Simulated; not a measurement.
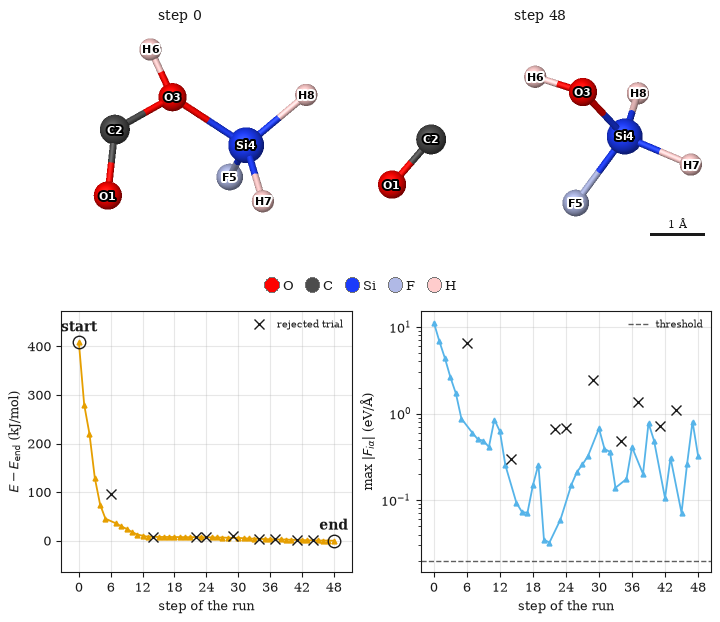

First and last geometry of a relaxation of CH3FO2Si, with the history of the run. The picture is a ball-and-stick view, seen at a tilt.

The run was meant to prepare an end point of a later path (hydrogen shift) calculation, from a guessed geometry; whether the relaxed structure still is that end point isn't judged here.

All numbers below come from RKS PBE0-D4/def2-SVP.

The input:
```yaml
crystal:
  periodic: [false, false, false]
  atoms:
    - { symbol: O, position_ang: [-0.0291, 0.3208, 1.9816] }
    - { symbol: C, position_ang: [-0.6089, 0.9287, 1.0252] }
    - { symbol: O, position_ang: [-0.5086, 0.6483, -0.2976] }
    - { symbol: Si, position_ang: [0.4909, -0.6218, -0.831] }
    - { symbol: F, position_ang: [-0.4534, -1.9754, -0.6969] }
    - { symbol: H, position_ang: [-1.12616, 1.37444, -0.56488] }
    - { symbol: H, position_ang: [1.7308, -0.759, -0.0986] }
    - { symbol: H, position_ang: [0.7498, -0.4108, -2.2743] }
basis:
  gaussian: { orbitals: def2-SVP }
hamiltonian:
  xc: pbe0
  dispersion: d4
relax:
  f_tol: 0.02
  max_steps: 50
```

Command:
```bash
dft run input.yaml --threads 2 --pin off --max-ram 3072MiB --backend cpu --events-out ev --progress --plain --runs-dir out
```

Q: What do the curves and the structures tell?

A: The relaxation stopped without meeting its thresholds, so the last structure isn't shown to be converged. The energy falls by 408.2 kJ/mol in 39 accepted moves (48 points after the start). Largest force component: 11 eV/Å at the start, 0.33 eV/Å at the end. The line search rejected the trial steps at points 6, 14, 22, 24, 29, 34, 37, 41 and more of the run, counted from 0. The atom that moves furthest after the best rigid fit is O1 (1.70 Å). By element the largest moves are O 1.70 Å, H 1.48 Å, F 1.25 Å, C 1.01 Å, Si 0.40 Å. Among the contacts that change: C2–O3 1.356 → 3.123 Å, C2–Si4 2.657 → 3.656 Å, O1–C2 1.273 → 1.129 Å, O3–Si4 1.702 → 1.645 Å. Bonds break: C2–O3 (1.36 → 3.12 Å). Among the angles between lasting bonds that change: Si4–O3–H6 146.0° → 116.3°, O3–Si4–H7 114.5° → 107.0°, O3–Si4–H8 107.6° → 112.9°. Among other motions, groups turn about O3–Si4 by about 45°.

Cost: the PBE0-D4/def2-SVP relaxation behind this (8 atoms in its input) lasted 93 s of wall time on 2 threads of Arm Neoverse V1, with a peak memory of 0.17 GiB. The host was shared, and the program was a development build.
